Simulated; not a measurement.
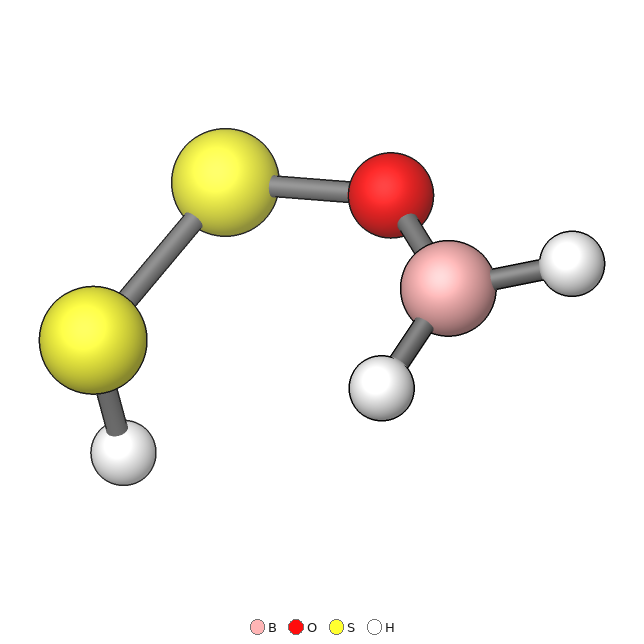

The structure as it stands in the input.

Input file:

```yaml
crystal:
  periodic: [false, false, false]
  atoms:
    - {symbol: B, position_ang: [-0.542230, 1.004140, 0.657600]}
    - {symbol: O, position_ang: [-0.747790, -0.277560, 0.882030]}
    - {symbol: S, position_ang: [-0.038520, -1.661360, 0.297670]}
    - {symbol: S, position_ang: [1.480490, -1.145360, -0.917650]}
    - {symbol: H, position_ang: [0.284490, 1.403470, -0.082590]}
    - {symbol: H, position_ang: [-1.259850, 1.715230, 1.251590]}
    - {symbol: H, position_ang: [0.823400, -1.038550, -2.088650]}
basis:
  gaussian: {orbitals: def2-TZVP}
hamiltonian: {xc: pbe0, dispersion: d4}
relax: {f_tol: 0.005, max_steps: 200}
```

Command:

```sh
dft run in.yaml --threads 2 --pin off --events-out ev --progress --plain --max-ram 4352MiB
```

Output (its end):

```
994 factors; their error is unknown
mean field -24434.23149672 eV, -897.9414453874 hartree, gradient 1.7e-5 eV, S^2 0.000000; 1 other end points of the search recorded, 0 dependent functions left out
the calculation of the forces begins
reference -24434.23152606 eV, -897.9414464657 hartree; 24, 24 occupied and 130, 130 virtual orbitals, 994 factors
Total energy: -24434.37053603 eV, -897.9465549879 hartree
Atom 0 at    -0.562801     0.962732     0.610579 Å, force     0.000045     0.000460    -0.000477 eV/Å
Atom 1 at    -0.673567    -0.312456     1.030933 Å, force    -0.002018    -0.000281     0.001404 eV/Å
Atom 2 at    -0.181264    -1.682489     0.190394 Å, force     0.002975    -0.000795    -0.001089 eV/Å
Atom 3 at     1.492766    -1.234938    -0.797944 Å, force    -0.001724    -0.001162    -0.002740 eV/Å
Atom 4 at    -0.019545     1.242300    -0.418542 Å, force    -0.000037     0.000589     0.000004 eV/Å
Atom 5 at    -1.041511     1.779588     1.340080 Å, force    -0.000057     0.001217     0.000029 eV/Å
Atom 6 at     0.985912    -0.754726    -1.955500 Å, force     0.000818    -0.000029     0.002869 eV/Å
Dipole moment:     0.074125     0.036916    -0.321896 e Å
```

Timing: the PBE0-D4/def2-TZVP relaxation behind this (7 atoms in its input) needed 76 s (wall time) on 2 threads of Arm Neoverse V1. The host was shared, so the time is rough. The program was a development build.
